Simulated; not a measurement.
## Geometry relaxation, with input and output: C2H8FNSi (part 2 of 2)

C2H8FNSi, SMILES C[SiH2]NCF; RKS PBE-D4/STO-3G. It belongs to a series of runs on one base structure; here: start relaxed.

Geometry of the input (Å):
```
C  -1.0571  0.8979  1.1489
Si 0.1450  1.0951  -0.2054
N  0.9943  -0.3336  -0.4086
C  0.5576  -1.5626  -0.8969
F  1.4605  -2.5155  -0.7759
H  -1.8307  0.1686  0.9161
H  -0.6091  0.7075  2.1007
H  -1.6246  1.8930  1.2576
H  -0.5036  1.3996  -1.4566
H  1.1244  2.1632  0.1432
H  1.5563  -0.5495  0.4596
H  -0.3609  -1.9104  -0.2991
H  0.1683  -1.4880  -1.9688
```

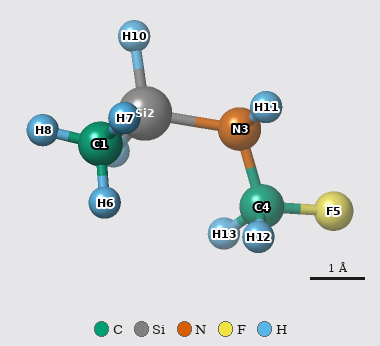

*The geometry at step 6 of the log (ball-and-stick view, seen at a tilt; atoms are numbered from 1 in the order of the input).*

### Output, continued
```
Atom 11 at    -0.064072    -2.118621     0.019961 Å, force    -0.000122    -0.001932     0.002747 eV/Å
Atom 12 at    -0.256069    -1.269725    -1.585882 Å, force    -0.005001    -0.002978    -0.003940 eV/Å
Dipole moment:    -0.245246     0.086818     0.279911 e Å
Checks for a lower state left out: stability, starts, cluster_reference, orbital_swaps, neighbouring_geometries, increment
```

### Trajectory as extended XYZ (Å, eV, eV/Å), 10 frames, from step=1 to step=10
```
13
Properties=species:S:1:pos:R:3:forces:R:3 step=1 energy=-14100.32379
C    -1.0571    0.8979    1.1489   -2.4459   2.7824  -0.0986
Si    0.1450    1.0951   -0.2054    0.2143   2.4650  -0.6234
N     0.9943   -0.3336   -0.4086    4.0453   1.3567   1.4384
C     0.5576   -1.5626   -0.8969   -5.6795  -0.6986  -1.4483
F     1.4605   -2.5155   -0.7759    3.8372  -3.3440   0.2003
H    -1.8307    0.1686    0.9161   -0.1860  -0.6066   0.0824
H    -0.6091    0.7075    2.1007    0.5226  -0.5109   1.1586
H    -1.6246    1.8930    1.2576    0.7336  -1.3293   0.0146
H    -0.5036    1.3996   -1.4566   -0.2999   0.1468  -0.2507
H     1.1244    2.1632    0.1432   -0.5050  -0.5170  -0.1295
H     1.5563   -0.5495    0.4596    0.0457   0.0825  -0.2503
H    -0.3609   -1.9104   -0.2991   -0.4230  -0.2359  -0.1341
H     0.1683   -1.4880   -1.9688    0.1406   0.4090   0.0405
13
Properties=species:S:1:pos:R:3:forces:R:3 step=2 energy=-14101.08525
C    -1.1205    1.0036    1.1653   -0.6634   0.3990   0.1978
Si    0.1550    1.0954   -0.1958   -0.5634   1.1216  -0.2268
N     1.0469   -0.3614   -0.3872    1.6909  -0.1096   0.5937
C     0.5512   -1.6341   -0.9014   -1.9601  -0.3624  -0.9137
F     1.5599   -2.5876   -0.9000    0.7100  -0.5441   0.0322
H    -1.8733    0.2286    0.9546   -0.0301  -0.0929   0.0512
H    -0.6649    0.7817    2.1375    0.1008  -0.1257   0.2018
H    -1.6709    1.9618    1.2818    0.1983  -0.2204  -0.1104
H    -0.5180    1.4083   -1.4473    0.0140  -0.0495  -0.0728
H     1.1037    2.1500    0.1496    0.0286  -0.0865  -0.0446
H     1.6489   -0.5718    0.4500   -0.0090  -0.0068   0.0065
H    -0.3614   -2.0570   -0.3279    0.3968   0.0833  -0.0371
H     0.1638   -1.4522   -1.9645    0.0865  -0.0060   0.3222
13
Properties=species:S:1:pos:R:3:forces:R:3 step=3 energy=-14101.21113
C    -1.1622    1.0309    1.1684    0.1489  -0.3084   0.0851
Si    0.1618    1.0953   -0.1843   -0.3296   0.1076  -0.0211
N     1.1064   -0.3747   -0.3591    0.3609  -0.1504  -0.2092
C     0.5406   -1.6430   -0.9154   -0.0680  -0.1960   0.0201
F     1.5935   -2.5883   -1.0470   -0.3794   0.2444  -0.0421
H    -1.9121    0.2441    0.9718    0.0343   0.0823  -0.0441
H    -0.7178    0.8140    2.1578   -0.0306   0.0737  -0.1091
H    -1.6912    1.9905    1.2419   -0.0930   0.1593   0.0080
H    -0.4858    1.3755   -1.4617    0.0577  -0.0679   0.0333
H     1.1178    2.1398    0.1457    0.0216   0.0958   0.0436
H     1.6853   -0.6092    0.4878   -0.0999  -0.0730   0.0913
H    -0.2873   -2.1073   -0.2635    0.2794   0.0623  -0.1922
H     0.0713   -1.4022   -1.9274    0.0975  -0.0296   0.3362
13
Properties=species:S:1:pos:R:3:forces:R:3 step=4 energy=-14101.25876
C    -1.1530    1.0249    1.1535    0.1170  -0.3084  -0.0609
Si    0.1770    1.0630   -0.1946   -0.3875   0.6898   0.0948
N     1.1702   -0.3803   -0.3387    0.3216  -0.2565   0.2208
C     0.5408   -1.6142   -0.9016   -0.0254  -0.3056  -0.1155
F     1.5651   -2.5497   -1.1730   -0.1235  -0.0599  -0.0946
H    -1.9011    0.2388    0.9563   -0.0395   0.0330   0.0267
H    -0.7089    0.8197    2.1437   -0.0370   0.0451  -0.0454
H    -1.6813    1.9885    1.2136   -0.0185   0.0760  -0.0217
H    -0.4486    1.2885   -1.4926    0.0308  -0.0531   0.0447
H     1.0767    2.1606    0.1342    0.0513   0.0054  -0.0418
H     1.6168   -0.6464    0.5846   -0.0506   0.0212  -0.0709
H    -0.2303   -2.1190   -0.2229    0.1318   0.1273  -0.0195
H    -0.0031   -1.3092   -1.8477    0.0295  -0.0142   0.0834
13
Properties=species:S:1:pos:R:3:forces:R:3 step=5 energy=-14101.28011
C    -1.1528    0.9985    1.1279    0.0781   0.0895  -0.0293
Si    0.2030    1.0779   -0.1900   -0.1562   0.0412  -0.0352
N     1.2186   -0.3816   -0.3111    0.2322  -0.2151   0.3730
C     0.5397   -1.5983   -0.8800   -0.0050  -0.1857  -0.3200
F     1.5135   -2.5454   -1.3053   -0.3511   0.3315   0.1316
H    -1.8955    0.2098    0.9237    0.0364  -0.0131  -0.0324
H    -0.7267    0.8130    2.1279   -0.0202  -0.0087   0.0159
H    -1.6903    1.9616    1.1701   -0.0122  -0.0220   0.0142
H    -0.4115    1.2439   -1.5010    0.0310   0.0415   0.0269
H     1.0866    2.1996    0.1131   -0.0348  -0.0553   0.0126
H     1.5958   -0.6652    0.6461   -0.0656   0.1383  -0.2686
H    -0.1707   -2.1131   -0.1523    0.1100   0.0079  -0.0164
H    -0.0894   -1.2355   -1.7542    0.1574  -0.1502   0.1277
13
Properties=species:S:1:pos:R:3:forces:R:3 step=6 energy=-14101.28893
C    -1.1540    0.9999    1.1208   -0.0219  -0.0029  -0.0391
Si    0.2029    1.0836   -0.1917    0.0519   0.0039   0.0303
N     1.2179   -0.3811   -0.3197    0.0109   0.0042   0.0501
C     0.5304   -1.6029   -0.8720    0.1307  -0.1769  -0.0815
F     1.4967   -2.5429   -1.3122   -0.1515   0.1615   0.0613
H    -1.8854    0.2059    0.8969   -0.0094  -0.0010   0.0188
H    -0.7399    0.8053    2.1243    0.0077  -0.0069  -0.0158
H    -1.7024    1.9564    1.1685    0.0054  -0.0159  -0.0105
H    -0.3968    1.2833   -1.5043    0.0049  -0.0011   0.0245
H     1.0916    2.1914    0.1394   -0.0002  -0.0274  -0.0087
H     1.6252   -0.6510    0.6232   -0.0550   0.0402  -0.0892
H    -0.1511   -2.1209   -0.1222    0.0063   0.0160   0.0029
H    -0.1147   -1.2616   -1.7362    0.0200   0.0065   0.0570
13
Properties=species:S:1:pos:R:3:forces:R:3 step=7 energy=-14101.29262
C    -1.1580    0.9903    1.1038   -0.0155  -0.0326   0.0073
Si    0.2139    1.0893   -0.1901    0.0237   0.0063  -0.0175
N     1.2235   -0.3762   -0.3311   -0.0420   0.0263  -0.0261
C     0.5212   -1.6024   -0.8552    0.0737  -0.0757  -0.0222
F     1.4724   -2.5324   -1.3331   -0.0388   0.0246   0.0188
H    -1.8826    0.1931    0.8676    0.0045   0.0077   0.0044
H    -0.7527    0.7887    2.1095   -0.0041   0.0034  -0.0027
H    -1.7133    1.9420    1.1535    0.0040   0.0051  -0.0079
H    -0.3779    1.3099   -1.5021    0.0069   0.0014   0.0022
H     1.1092    2.1848    0.1598   -0.0046  -0.0062   0.0080
H     1.6492   -0.6359    0.6028    0.0165  -0.0037   0.0303
H    -0.1279   -2.1224   -0.0781    0.0096   0.0260  -0.0069
H    -0.1567   -1.2636   -1.6925   -0.0339   0.0173   0.0125
13
Properties=species:S:1:pos:R:3:forces:R:3 step=8 energy=-14101.29478
C    -1.1632    0.9731    1.0789   -0.0210  -0.0229   0.0079
Si    0.2290    1.0978   -0.1914    0.0255  -0.0069   0.0053
N     1.2341   -0.3685   -0.3498   -0.0369   0.0026  -0.0390
C     0.5092   -1.6017   -0.8312   -0.0618   0.0311   0.0293
F     1.4318   -2.5253   -1.3685   -0.0288   0.0004   0.0117
H    -1.8783    0.1735    0.8228    0.0075   0.0095  -0.0018
H    -0.7746    0.7644    2.0899    0.0011   0.0056  -0.0132
H    -1.7261    1.9203    1.1278   -0.0037   0.0092  -0.0004
H    -0.3422    1.3521   -1.5065   -0.0040   0.0030   0.0060
H     1.1252    2.1781    0.2004   -0.0045  -0.0044  -0.0055
H     1.6916   -0.6139    0.5731    0.0125  -0.0182   0.0125
H    -0.0874   -2.1186   -0.0087    0.0544   0.0171  -0.0709
H    -0.2288   -1.2660   -1.6221    0.0597  -0.0261   0.0581
13
Properties=species:S:1:pos:R:3:forces:R:3 step=9 energy=-14101.29537
C    -1.1673    0.9685    1.0706    0.0010  -0.0036   0.0147
Si    0.2347    1.1009   -0.1886   -0.0098  -0.0056  -0.0185
N     1.2366   -0.3659   -0.3586   -0.0079  -0.0105   0.0037
C     0.5054   -1.6016   -0.8220   -0.0377   0.0379   0.0230
F     1.4169   -2.5249   -1.3765    0.0096  -0.0178  -0.0050
H    -1.8800    0.1702    0.8047    0.0069   0.0052  -0.0034
H    -0.7856    0.7549    2.0829   -0.0046   0.0005  -0.0006
H    -1.7308    1.9155    1.1204    0.0024   0.0003  -0.0027
H    -0.3346    1.3688   -1.5019    0.0052  -0.0002   0.0010
H     1.1327    2.1760    0.2129   -0.0038  -0.0066   0.0031
H     1.7129   -0.6082    0.5563   -0.0023  -0.0031  -0.0100
H    -0.0718   -2.1187    0.0117    0.0223   0.0066  -0.0220
H    -0.2486   -1.2702   -1.5970    0.0186  -0.0031   0.0165
13
Properties=species:S:1:pos:R:3:forces:R:3 step=10 energy=-14101.29547
C    -1.1684    0.9667    1.0681   -0.0011   0.0018  -0.0048
Si    0.2351    1.1010   -0.1894    0.0054   0.0054   0.0057
N     1.2376   -0.3647   -0.3617   -0.0036  -0.0131   0.0088
C     0.5040   -1.6006   -0.8179    0.0041   0.0119  -0.0042
F     1.4113   -2.5241   -1.3807    0.0015  -0.0049  -0.0018
H    -1.8812    0.1702    0.7977   -0.0022  -0.0007   0.0009
H    -0.7897    0.7501    2.0808    0.0014  -0.0008  -0.0012
H    -1.7306    1.9145    1.1183    0.0006  -0.0010   0.0000
H    -0.3303    1.3737   -1.5033   -0.0018  -0.0006   0.0017
H     1.1335    2.1729    0.2186   -0.0013   0.0017  -0.0017
H     1.7193   -0.6059    0.5504    0.0021   0.0052  -0.0022
H    -0.0641   -2.1186    0.0200   -0.0001  -0.0019   0.0027
H    -0.2561   -1.2697   -1.5859   -0.0050  -0.0030  -0.0039
```

The PBE-D4/STO-3G relaxation behind this (13 atoms in its input) needed 18 s (wall time) on one thread of Arm Neoverse V2. The command was `dft run input.yaml --threads 1 --pin off --max-ram 2048MiB --backend cpu --events-out ev --progress --plain --runs-dir out`. The host was shared with other jobs. The program was a development build.
